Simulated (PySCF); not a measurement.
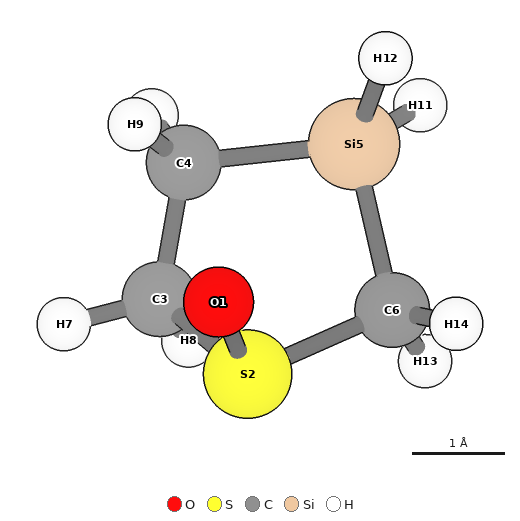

*The input geometry (ball-and-stick view, seen at a tilt; atoms are numbered from 1 in the order of the input).*

Bond lengths as drawn: C–C 1.52 Å, C–H 1.10 Å, C–S 1.83 to 1.84 Å, C–Si 1.90 to 1.91 Å, H–Si 1.49 to 1.50 Å and O–S 1.51 Å.

**NMR shielding calculation of C3H8OSSi**

- system: C3H8OSSi
- method: GIAO BHandHLYP/pcSseg-1 NMR shielding, non-relativistic, gas phase (PySCF 2.14.0)

The geometry comes from this level: PBE0-D3(BJ)/def2-SVP. Figures and captions count atoms from 1; the log counts them from 0 in places.

Input
```
{"job": {"kind": "nmr", "xc": "BHandHLYP", "basis": "pcSseg-1", "pop": false}, "charge": 0, "multiplicity": 1}
O     -0.482400    -1.349574     1.785709
S     -0.694252    -1.559081     0.308567
C     -1.429524     0.020133    -0.285436
C     -0.574600     1.165943     0.241460
Si     1.236866     0.638636     0.006443
C      0.938275    -1.194105    -0.427101
H     -2.462020     0.026906     0.097152
H     -1.467028    -0.032417    -1.386530
H     -0.764539     1.298351     1.316604
H     -0.815538     2.111461    -0.267549
H      1.884502     1.326816    -1.153518
H      2.087996     0.837404     1.211092
H      0.909479    -1.385488    -1.512459
H      1.632106    -1.905457     0.043398
```

The first line tells a small driver script what to run in PySCF; the rest is the geometry in Å.

Run on 1 CPU thread, shared host.

Command:
```bash
OMP_NUM_THREADS=1 python <driver script> task.json out
```

Output
```
coarse grid: 12552 points
cycle   1  E = -881.6342013882  dE =  9.503e-01  |g| = 8.461e-01  |ddm| = 3.444e+00
cycle   2  E = -881.3681634314  dE =  2.660e-01  |g| = 1.440e+00  |ddm| = 2.638e+00
cycle   3  E = -881.7811589088  dE = -4.130e-01  |g| = 1.070e-01  |ddm| = 1.955e+00
cycle   4  E = -881.7832156951  dE = -2.057e-03  |g| = 5.783e-02  |ddm| = 1.339e-01
cycle   5  E = -881.7840360333  dE = -8.203e-04  |g| = 7.928e-03  |ddm| = 6.080e-02
cycle   6  E = -881.7840534759  dE = -1.744e-05  |g| = 1.878e-03  |ddm| = 1.055e-02
cycle   7  E = -881.7840546583  dE = -1.182e-06  |g| = 5.305e-04  |ddm| = 3.709e-03
final grid: 111480 points
cycle   8  E = -881.8194193062  dE = -9.541e-06  |g| = 2.486e-03  |ddm| = 1.046e-02
cycle   9  E = -881.8194190853  dE =  2.209e-07  |g| = 2.726e-03  |ddm| = 4.193e-03
cycle  10  E = -881.8194207800  dE = -1.695e-06  |g| = 4.464e-04  |ddm| = 2.626e-03
cycle  11  E = -881.8194208147  dE = -3.470e-08  |g| = 1.504e-04  |ddm| = 5.234e-04
cycle  12  E = -881.8194208197  dE = -4.966e-09  |g| = 3.011e-05  |ddm| = 1.706e-04
cycle  13  E = -881.8194208199  dE = -2.478e-10  |g| = 8.014e-06  |ddm| = 5.549e-05
```

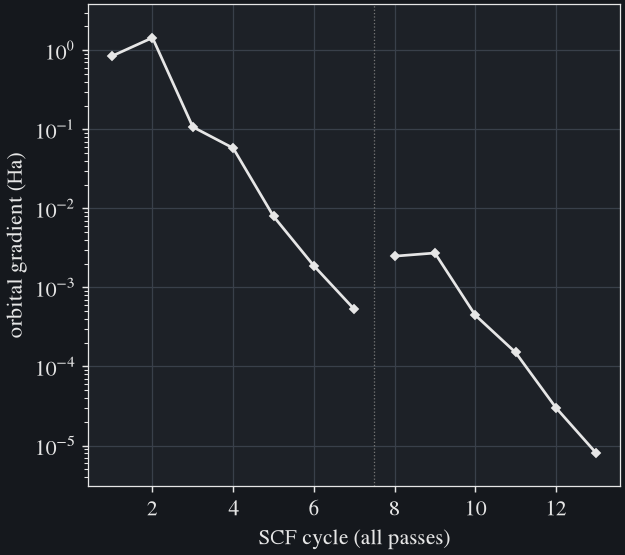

*Convergence of the self-consistent field: orbital gradient against the SCF cycle. The dotted line marks the change from a coarse to the final integration grid.*

The first 7 cycles use a coarse grid, the final grid takes over at cycle 8, and the field converges after 13 cycles in all.

```
converged SCF energy = -881.8194208199

GIAO shielding tensors (ppm)
atom      isotropic    diamagn.    paramagn.     s11        s22        s33       span
  0 O      276.137     400.576    -124.439     81.976    275.580    470.855    388.879
  1 S      165.148    1052.598    -887.450     46.674    127.095    321.674    274.999
  2 C      129.863     253.217    -123.354    103.520    119.970    166.098     62.578
  3 C      181.683     252.310     -70.627    162.424    186.241    196.383     33.958
  4 Si     380.018     877.732    -497.714    317.156    386.821    436.076    118.920
  5 C      147.409     258.432    -111.023    116.175    133.557    192.494     76.319
  6 H       28.397      30.047      -1.650     23.432     26.760     34.999     11.567
  7 H       29.909      31.728      -1.819     26.020     27.243     36.464     10.444
  8 H       29.594      30.571      -0.977     24.702     26.661     37.418     12.716
  9 H       30.369      29.839       0.530     25.211     27.465     38.432     13.221
 10 H       27.322      28.585      -1.263     23.823     24.915     33.227      9.404
 11 H       26.985      28.395      -1.410     23.761     24.101     33.093      9.332
 12 H       30.256      31.252      -0.996     25.725     26.824     38.218     12.492
 13 H       29.368      30.238      -0.870     26.015     26.664     35.424      9.408
```

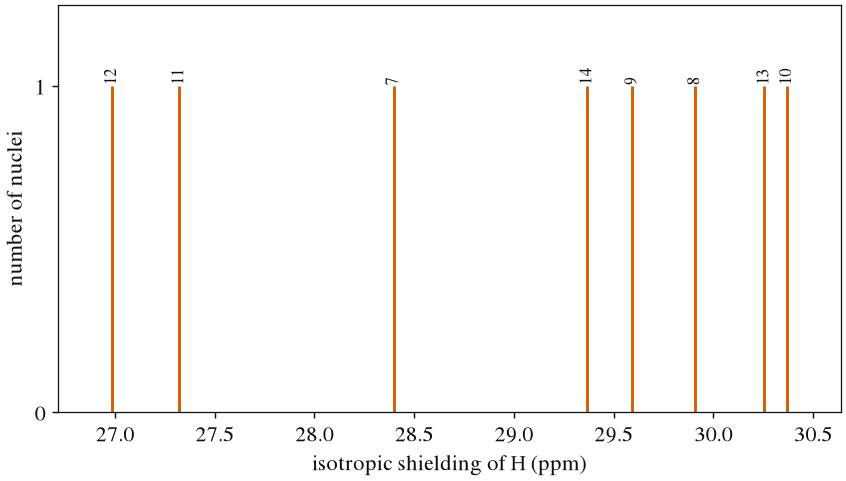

*Isotropic shieldings of the hydrogen nuclei in this fixed geometry, labelled by atom number; shielding grows to the right, so chemical shift grows to the left.*

The least shielded is H12 (27.0 ppm), the most shielded H10 (30.4 ppm).

Results in brief

```tsv
quantity	value
outcome	converged
total energy	−881.819421 hartree
HOMO	−7.93 eV
LUMO	1.24 eV
dipole moment	3.93 D
isotropic shielding, O	276.1 ppm
isotropic shielding, S	165.1 ppm
isotropic shielding, C	129.9 to 181.7 ppm
isotropic shielding, Si	380.0 ppm
isotropic shielding, H	27.0 to 30.4 ppm
wall time	14 s
peak memory	0.76 GiB
```

Hardware used: one thread of Intel Xeon Platinum 8488C. The machine was shared with other jobs.
